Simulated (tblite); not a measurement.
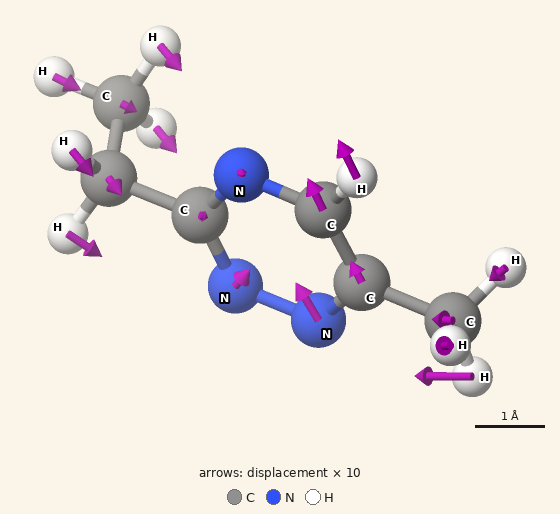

A relaxation of C6H9N3. The starting structure is drawn; purple arrows show the displacements, magnified 10 times. The two geometries are superimposed by the best rigid fit.

Style: ball-and-stick. Shown from a free direction.

These are results of tblite, GFN2-xTB geometry optimisation, gas phase, not measurements. 

**Atoms of which element are displaced furthest, and by how much?**

Hydrogen: up to 0.10 Å, against 0.07 Å for nitrogen.

**Describe the change and its energy.**

Over 31 geometry steps the energy falls by 19.2 kJ/mol. The atom that moves furthest after the best rigid fit is an H atom (0.10 Å). By element the largest moves are H 0.10 Å, N 0.07 Å, C 0.05 Å. Near-neighbour distances that change, for instance: N–N 1.364 → 1.302 Å, C–N 1.347 → 1.314 Å, C–C 1.515 → 1.493 Å, C–C 1.510 → 1.530 Å. Among the angles between lasting bonds that change: H–C–H 107.7° → 110.0°. Cost: 0.36 s on 1 thread of Arm Neoverse N1 (shared host).
